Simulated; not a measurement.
**Si3As2: from a guess to a relaxed structure**

The task: take a trial cell of Si3As2 to zero force and stress.

Program: an electronic-structure code. Level of theory: DFT PBE, scalar-relativistic, plane waves, PAW. These are calculated values, not measurements.

### Step 1. The system as given

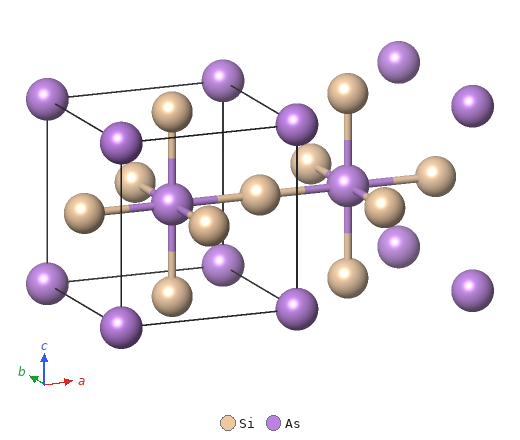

Start, viewed slightly off an axis; silicon light orange, arsenic purple. 2×1×1 cells are drawn. Atoms on the faces are drawn again on the opposite ones.

Structure file:

```xyz
5
Lattice="4.7198 0.0000 0.0000 0.0000 4.7198 0.0000 0.0000 0.0000 4.7198" Properties=species:S:1:pos:R:3 pbc="T T T"
Si    0.0000    2.3599    2.3599
Si    2.3599    0.0000    2.3599
Si    2.3599    2.3599    0.0000
As    0.0000    0.0000    0.0000
As    2.3599    2.3599    2.3599
```

A structure generator made this guess: random cell by space group and Wyckoff sites (Pm-3m, No. 221). Its size is a rough estimate.

### Step 2. The guess as it stands, on a coarse mesh

input.yaml

```yaml
crystal:
  lattice:
    - [4.71984031, 0.0, 0.0]
    - [0.0, 4.71984031, 0.0]
    - [0.0, 0.0, 4.71984031]
  atoms:
    - { symbol: Si, position: [0.0, 0.5, 0.5] }
    - { symbol: Si, position: [0.5, 0.0, 0.5] }
    - { symbol: Si, position: [0.5, 0.5, 0.0] }
    - { symbol: As, position: [0.0, 0.0, 0.0] }
    - { symbol: As, position: [0.5, 0.5, 0.5] }
basis:
  ecutwfc: 420
kpoints:
  mp_grid: { grid: [4, 4, 4] }
hamiltonian:
  xc: pbe
scf:
  occupations: { method: gaussian, width: 0.1 }
  lower_state_search: "off"
output:
  forces: true
  stress: true
  eigenvalues: true
```

Command:

```bash
> dft run input.yaml --threads 1 --pin off --max-ram 2560MiB --backend cpu --events-out ev --progress --plain --runs-dir out
```

Output, cut to the lines that bear on the results:

```text
Warning: RAYON_NUM_THREADS=1 ignored (pool sized by the plan → 1); use --threads N
[...]
Pseudopotentials: kind: paw
Pseudopotential: Si, paw, valence charge 4, recommended cutoff 420 eV (normal), Si.paw
Pseudopotential: As, paw, valence charge 15, recommended cutoff 420 eV (normal), As.paw
Functional definition: PBE
[...]
Crystal: 5 atoms, lattice volume = 105.143 Å³
Basis set: ecut = 420 eV, 2103 PW (Γ), exchange–correlation on 64×64×64 points (8 copies of the dense FFT grid, shifted against one another)
Bands: 26, of which v1, the nominal top of the filled ones, is band 21 counted from 1 (20 counted from 0)
Symmetry: 48 space group operations
Space group: Pm-3m (ITA 221), of the structure as read, at distance tolerance 4.7e-5 Å
[...]
SCF converged after 7 iterations
Free energy (F): -11614.665241 eV
[...]
E sigma→0 (E₀):  -11614.655776 eV
Entropy (-TS):   -0.018930 eV (-3.786 meV/atom)
Fermi energy:    8.045030 eV
[...]
--- Forces (eV/Å), atoms counted from 1 ---
  atom   1  Si     0.00000000     0.00000000    -0.00000000
  atom   2  Si    -0.00000000     0.00000000    -0.00000000
  atom   3  Si    -0.00000000     0.00000000     0.00000000
  atom   4  As    -0.00000000     0.00000000    -0.00000000
  atom   5  As     0.00000000     0.00000000    -0.00000000
[...]
--- Stress (GPa, compression-positive) ---
        0.955600       0.000000       0.000000
        0.000000       0.955600       0.000000
        0.000000       0.000000       0.955600
  P = ⅓ Tr σ = 0.9556 GPa (9.556 kbar)
--- Band table (eV; the first three rows and the last of 10) ---
[... band rows left out ...]
[...]
```

It took 3.8 s on 1 thread of Intel Xeon at 2.70GHz, shared host; peak memory 0.36 GiB.

From the probe: pressure 1.0 GPa, largest force 0.00 eV/Å, gap on this mesh none (metal). A cheap, loose relaxation comes first.

### Step 3. A loose first relaxation

Edit input.yaml of step 2 so:

```diff
@@ -24 +24,6 @@
   eigenvalues: true
+relax:
+  adjacent_minimum: "off"
+  f_tol: 0.04
+  max_steps: 70
+  cell: { stress_tol: 0.4 }
```

Command:

```bash
> dft run input.yaml --threads 1 --pin off --max-ram 2560MiB --backend cpu --events-out ev --progress --plain --runs-dir out
```

Output:

```text
Warning: RAYON_NUM_THREADS=1 ignored (pool sized by the plan → 1); use --threads N
Engine: dft, x86_64-unknown-linux-gnu
[... 4 set-up lines as earlier in the session ...]
  parameter kappa = 0.804
  parameter beta = 0.06672455060314922
  exchange = pbe_x(kappa = kappa, mu = beta*pi^2/3)
  correlation = pbe_c(beta = beta)
Crystal: 5 atoms, lattice volume = 105.143 Å³
Basis set: ecut = 420 eV, 2103 PW (Γ), exchange–correlation on 64×64×64 points (8 copies of the dense FFT grid, shifted against one another)
Bands: 26, of which v1, the nominal top of the filled ones, is band 21 counted from 1 (20 counted from 0)
[... 2 set-up lines as earlier in the session ...]
k-points: 10 of 64
Non-local potential: Si, projectors of the file, l = 0: 2, l = 1: 2, l = 2: 2
Non-local potential: As, projectors of the file, l = 0: 2, l = 1: 2, l = 2: 3, l = 3: 1
PAW form: soft (Blöchl's): semilocal exchange-correlation on the pseudo side does not see the compensation charge
PAW one-centre angular grid: Si, 110 points (default); XC on 64 Gauss nodes
PAW one-centre angular grid: As, 590 points (default); XC on 64 Gauss nodes
Initial density: superposition of atomic densities (neutral atoms: chi_scale 0, normalization atom), corrected by the library's trained network
Initial wavefunctions: pseudopotential atomic-orbital guess
Functional: x = pbe(κ = 0.804, μ = 0.2195149727645171), c = pbe(β = 0.06672455060314922)
SCF iter   1: F=—  HF=-11614.669914 eV  |F-HF|=—  |Δ(HF+E_count)|=         —  Δρ=3.68e-3  dr2=2.80e-2  ethr=1.77e-3  ⟨swp⟩=5.7  Hψ=1132  notcnv=0
preconditioner: auto → Kerker (q_TF=auto, 2.341 Å⁻¹)  [metal: Δε(μ)=0.058 eV  Ē_g=7.288 eV  σ=0.100 eV  W_gap=0.30  n_scr=26 (ndim 8)  ℏωp=17.0 eV  f_vac=0.000  D(μ)=4.02/eV (n_scr^D=26)]
SCF iter   2: F=—  HF=-11614.665581 eV  |F-HF|=—  |Δ(HF+E_count)|=   4.33e-3  Δρ=1.86e-3  dr2=6.08e-3  ethr=6.66e-5  ⟨swp⟩=1.3  Hψ=350  notcnv=0  defer=2
SCF iter   3: F=—  HF=-11614.665108 eV  |F-HF|=—  |Δ(HF+E_count)|=   4.73e-4  Δρ=4.97e-4  dr2=2.19e-4  ethr=1.45e-5  ⟨swp⟩=2.9  Hψ=431  notcnv=0  defer=2
SCF iter   4: F=—  HF=-11614.665092 eV  |F-HF|=—  |Δ(HF+E_count)|=   1.56e-5  Δρ=2.22e-4  dr2=4.47e-5  ethr=5.21e-7  ⟨swp⟩=2.0  Hψ=452  notcnv=0  defer=2
SCF iter   5: F=—  HF=-11614.665240 eV  |F-HF|=—  |Δ(HF+E_count)|=   1.48e-4  Δρ=5.18e-5  dr2=2.91e-6  ethr=1.06e-7  ⟨swp⟩=2.1  Hψ=451  notcnv=0  defer=2
SCF iter   6: F=—  HF=-11614.665241 eV  |F-HF|=—  |Δ(HF+E_count)|=   8.82e-7  Δρ=1.56e-5  dr2=2.08e-7  ethr=6.92e-9  ⟨swp⟩=3.0  Hψ=481  notcnv=0  defer=2
SCF iter   7: F=-11614.665241 eV  HF=-11614.665241 eV  |F-HF|=5.66e-8  |Δ(HF+E_count)|=   2.75e-8  Δρ=3.83e-6  dr2=2.13e-8  ethr=2.38e-10  ⟨swp⟩=7.2  Hψ=1117  notcnv=0
SCF 1 converged in 7 iterations: F = -11614.665241 eV  dr2 = 2.13e-8
relax step   1: F+E_penalty+E_count = -11614.66524091 eV  Δ(F+E_penalty+E_count) = +0.000e0 eV  max|allowed force component| = 5.036e-30 eV/Å  Δτ_max = 0.0000 Å  P = +0.956 GPa  Ω = 105.143 Å³  (7 SCF iters, dr2 threshold 1.00e-7 eV, accepted)
Crystal: 5 atoms, lattice volume = 106.300 Å³
Initial density: handed on by an earlier stage of this run
Initial wavefunctions: those handed on with the density
iter 1 solved again at ethr=2.56e-6 eV; its pass at ethr=3.10e-3 eV (dr2=1.08e-3 eV) is discarded
SCF iter   1: F=—  HF=-11614.669578 eV  |F-HF|=—  |Δ(HF+E_count)|=         —  Δρ=5.49e-4  dr2=1.13e-3  ethr=2.56e-6  ⟨swp⟩=2.1  Hψ=1338  notcnv=0
preconditioner: auto → Kerker (q_TF=auto, 2.337 Å⁻¹)  [metal: Δε(μ)=0.078 eV  Ē_g=7.246 eV  σ=0.100 eV  W_gap=0.39  n_scr=26 (ndim 8)  ℏωp=16.9 eV  f_vac=0.000  D(μ)=3.64/eV (n_scr^D=26)]
SCF iter   2: F=—  HF=-11614.669388 eV  |F-HF|=—  |Δ(HF+E_count)|=   1.89e-4  Δρ=2.92e-4  dr2=2.99e-4  ethr=2.56e-6  ⟨swp⟩=1.7  Hψ=277  notcnv=0
SCF iter   3: F=—  HF=-11614.669466 eV  |F-HF|=—  |Δ(HF+E_count)|=   7.80e-5  Δρ=8.92e-5  dr2=2.41e-5  ethr=7.13e-7  ⟨swp⟩=2.8  Hψ=446  notcnv=0
SCF iter   4: F=—  HF=-11614.669457 eV  |F-HF|=—  |Δ(HF+E_count)|=   9.02e-6  Δρ=4.43e-5  dr2=3.52e-6  ethr=5.74e-8  ⟨swp⟩=2.0  Hψ=456  notcnv=0
SCF iter   5: F=-11614.669457 eV  HF=-11614.669457 eV  |F-HF|=1.97e-8  |Δ(HF+E_count)|=   8.55e-7  Δρ=1.28e-5  dr2=2.57e-7  ethr=1.19e-9  ⟨swp⟩=3.3  Hψ=1069  notcnv=0
SCF 2 converged in 5 iterations: F = -11614.669457 eV  dr2 = 2.57e-7
relax step   2: F+E_penalty+E_count = -11614.66945655 eV  Δ(F+E_penalty+E_count) = -4.216e-3 eV  max|allowed force component| = 9.203e-31 eV/Å  Δτ_max = 0.0000 Å  P = +0.258 GPa  Ω = 106.300 Å³  energy of the carried Pulay correction = -1.575e-4 eV  (5 SCF iters, dr2 threshold 5.00e-7 eV, accepted)
Initial wavefunctions: pseudopotential atomic-orbital guess (no wavefunctions were taken with the density)
iter 1 solved again at ethr=2.24e-7 eV; its pass at ethr=3.10e-3 eV (dr2=9.39e-5 eV) is discarded
SCF iter   1: F=—  HF=-11614.669452 eV  |F-HF|=—  |Δ(HF+E_count)|=         —  Δρ=1.74e-5  dr2=2.73e-7  ethr=2.24e-7  ⟨swp⟩=2.9  Hψ=1775  notcnv=0
preconditioner: auto → Kerker (q_TF=auto, 2.337 Å⁻¹)  [metal: Δε(μ)=0.078 eV  Ē_g=7.248 eV  σ=0.100 eV  W_gap=0.39  n_scr=26 (ndim 8)  ℏωp=16.9 eV  f_vac=0.000  D(μ)=3.66/eV (n_scr^D=26)]
SCF iter   2: F=—  HF=-11614.669601 eV  |F-HF|=—  |Δ(HF+E_count)|=   1.49e-4  Δρ=1.11e-5  dr2=1.35e-7  ethr=6.50e-10  ⟨swp⟩=2.0  Hψ=464  notcnv=0
SCF iter   3: F=—  HF=-11614.669602 eV  |F-HF|=—  |Δ(HF+E_count)|=   2.69e-7  Δρ=3.88e-6  dr2=2.96e-8  ethr=3.22e-10  ⟨swp⟩=1.2  Hψ=292  notcnv=0
SCF iter   4: F=-11614.669602 eV  HF=-11614.669602 eV  |F-HF|=5.08e-9  |Δ(HF+E_count)|=   7.24e-9  Δρ=1.71e-6  dr2=2.99e-9  ethr=7.62e-12  ⟨swp⟩=3.6  Hψ=1171  notcnv=0
SCF 3 converged in 4 iterations: F = -11614.669602 eV  dr2 = 2.99e-9
relax step   3: F+E_penalty+E_count = -11614.66960155 eV  Δ(F+E_penalty+E_count) = -1.450e-4 eV  max|allowed force component| = 8.415e-31 eV/Å  Δτ_max = 0.0000 Å  P = +0.259 GPa  Ω = 106.300 Å³  stress off target by 2.59e-1 GPa  SCF on the basis re-selected at this cell (its energy is not comparable with the rows above)  (4 SCF iters)
basis re-selected at this cell: Δ(F+E_penalty+E_count) = -1.450e-4 eV, ΔP = +0.001 GPa vs the last step (what re-selecting the basis moved, of the pressure what is left beyond the Pulay correction that the steps carried, after the strain that the cell walked since its last selection, with what the two solves' SCF thresholds leave and, on support functions, any second-order correction that the steps lacked; it is no measure of the basis error at this ecutwfc). This SCF's stress stands 2.59e-1 GPa from its target on what of the cell is left free (relax.cell.stress_tol is 4.00e-1 GPa) and its largest allowed force component is 8.41e-31 eV/Å (relax.f_tol is 4.00e-2 eV/Å): within both
SCF converged after 4 iterations
Free energy (F): -11614.669602 eV
Harris-Foulkes:  -11614.669602 eV  (|F-HF|=5.08e-9)
Internal energy: -11614.651285 eV  (E = F + TS)
E sigma→0 (E₀):  -11614.660443 eV
Entropy (-TS):   -0.018316 eV (-3.663 meV/atom)
Fermi energy:    7.922725 eV
--- Per-component energies (eV) ---
  E_band       = -517.188052
  E_kinetic    = 316.807416
  E_local      = -4242.988497  (includes V_loc(G=0)·N_el)
  E_nonlocal   = -1262.830350
  E_hartree    = 2253.005887
  E_xc         = -320.881054
  E_vxc        = -294.249185  (∫ρ·V_xc dr)
  E_paw        = -5205.509832  (= ΣΔE_a)
  E_vpaw       = 460.060338  (= ΣTr[D̂ρ^β])
  E_aug_tail   = 0.000044  (compensation charges beyond the density's cutoff)
  E_ewald      = -3152.254901
  E_smearing   = -0.018316  (= −TS)
  E_closure    = -0.000000  (closes the sum)
  Σ components = -11614.669602   (vs F -11614.669602, Δ=0.00e0)
--- Forces (eV/Å), atoms counted from 1 ---
  atom   1  Si    -0.00000000     0.00000000     0.00000000
  atom   2  Si     0.00000000    -0.00000000    -0.00000000
  atom   3  Si    -0.00000000    -0.00000000     0.00000000
  atom   4  As     0.00000000     0.00000000     0.00000000
  atom   5  As    -0.00000000     0.00000000     0.00000000
  max |Σ_I F_I| component: 1.08e-30 eV/Å
--- Stress (GPa, compression-positive) ---
        0.259027      -0.000000       0.000000
        0.000000       0.259027      -0.000000
        0.000000      -0.000000       0.259027
  P = ⅓ Tr σ = 0.2590 GPa (2.590 kbar)
--- Band table (eV; the first three rows and the last of 10) ---
  k-point 0: bands = ["-28.6694", "-28.6694", "-28.6377", "-28.6377", "-28.6377", "-27.9710", "-27.9710", "-27.9710", "-27.9709", "-27.9709", "-6.6323", "-2.2382", "1.5171", "1.5171", "1.5171", "1.8968", "1.8968", "4.3330", "6.5971", "6.5971", "6.5971", "9.2037", "9.2037", "9.2037", "11.4227", "11.4227"]
  k-point 1: bands = ["-28.6694", "-28.6690", "-28.6377", "-28.6377", "-28.6377", "-27.9710", "-27.9710", "-27.9709", "-27.9709", "-27.9709", "-6.4390", "-2.5200", "-0.0175", "1.6847", "1.6847", "1.9998", "2.9386", "5.1700", "6.1298", "6.1298", "7.7925", "8.2306", "8.7385", "8.7385", "10.7616", "10.9002"]
  k-point 2: bands = ["-28.6694", "-28.6686", "-28.6377", "-28.6377", "-28.6377", "-27.9710", "-27.9710", "-27.9709", "-27.9709", "-27.9708", "-6.1998", "-2.9771", "-0.2894", "1.8848", "1.8848", "2.1129", "2.3259", "5.5717", "5.5717", "7.5643", "8.0996", "8.7257", "9.1352", "9.1352", "9.7852", "9.7852"]
  k-point 9: bands = ["-28.6683", "-28.6683", "-28.6377", "-28.6377", "-28.6377", "-27.9710", "-27.9710", "-27.9710", "-27.9708", "-27.9708", "-5.4498", "-2.0386", "-0.9920", "-0.9920", "-0.9920", "3.4542", "3.4542", "3.4542", "9.3794", "9.3794", "9.6426", "9.6426", "9.6426", "10.6111", "10.6111", "10.6111"]
--- Relaxed structure (2 steps of the walk, 2 accepted, 1 SCFs on fresh bases) ---
  F+E_penalty+E_count = -11614.66960155 eV   max|allowed force component| = 8.415e-31 eV/Å   (the final SCF, on the basis selected at the relaxed cell)
  cell:  # Å, volume = 106.3003 Å³
    - [4.737088351334193, 1.2839532962581572e-34, 1.2839532962581572e-34]
    - [1.2839532962581572e-34, 4.737088351334193, -3.209883240645393e-35]
    - [6.419766481290786e-35, -3.209883240645393e-35, 4.737088351334193]
  atoms:
    - { symbol: Si, position: [-2.104006835719974e-36, 0.5, 0.5] }
    - { symbol: Si, position: [0.5, 1.3814186295131367e-37, 0.5] }
    - { symbol: Si, position: [0.5, 0.5, -2.497179830273692e-37] }
    - { symbol: As, position: [2.6246953960749174e-36, 9.616798920841297e-37, 4.011427174163083e-37] }
    - { symbol: As, position: [0.5, 0.5, 0.5] }
```

It took 9.7 s on 1 thread of Intel Xeon at 2.70GHz, shared host; peak memory 0.38 GiB.

Step by step:

| step | energy from step 1 (eV/cell) | largest force component (eV/Å) | pressure (GPa) | volume (Å³) |
| --- | --- | --- | --- | --- |
| 1 | 0.0000 | 0.0000 | 0.96 | 105.14 |
| 2 | -0.0042 | 0.0000 | 0.26 | 106.30 |
| 3 | -0.0044 | 0.0000 | 0.26 | 106.30 |

Step 1 is the start. Step 3 repeats the geometry before it on a plane-wave basis chosen anew for that cell, so its energy need not be comparable with the rows above.

|  | before | after | change |
| --- | --- | --- | --- |
| a (Å) | 4.720 | 4.737 | +0.4 % |
| b (Å) | 4.720 | 4.737 | +0.4 % |
| c (Å) | 4.720 | 4.737 | +0.4 % |
| volume (Å³/atom) | 21.03 | 21.26 | +1.1 % |
| shortest distance (Å) | 2.360 | 2.369 | +0.4 % |
| space group (0.01 Å) | Pm-3m | Pm-3m | same |

The run keeps the 48 symmetry operations of the start, so it could not have lowered the symmetry.

[end of part 1 of 3]
